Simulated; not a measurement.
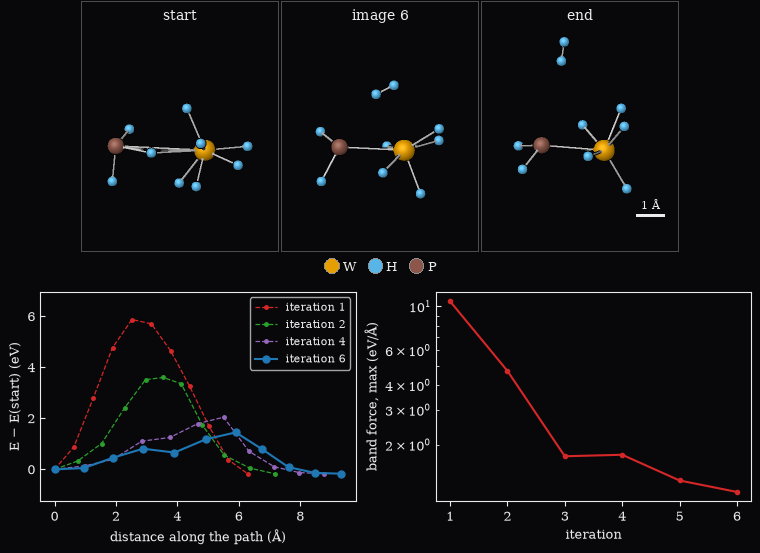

NEB run on WPH$_{9}$. Images are numbered from 0 (start) to 10 (end). The plot follows the band through its iterations. A ball-and-stick model, seen at a tilt.

All numbers below come from an electronic-structure code, RKS PBE0-D4/def2-SVP. Settings: 9 movable images; climbing image; force threshold 0.03 eV/Å; iteration limit 6; starting path through a guess of the saddle point.

Question: How did the profile develop, and is the result final?

Answer: The result isn't final. The band hadn't converged when the run stopped after 6 iterations. The largest component of the band force went from 11 to 1.2 eV/Å. The barrier read from it is provisional: over the last two iterations the highest image moved from 2.05 eV to 1.45 eV. The iteration limit was low. The first iteration put the highest image at 5.88 eV. The energy climbs by 1.45 eV to image 6 and then falls by 1.62 eV, so the end point sits at −0.17 eV. The profile has 2 maxima (images 3, 6) with a dip at image 4 (+0.66 eV), which on an unconverged band is provisional.

Run time: a run of the PBE0-D4/def2-SVP path search behind this (11 atoms in its input) lasted 4.1 min of wall time on 2 threads of Arm Neoverse N1, with a peak memory of 0.2 GiB. The host was shared, and the program was a development build.
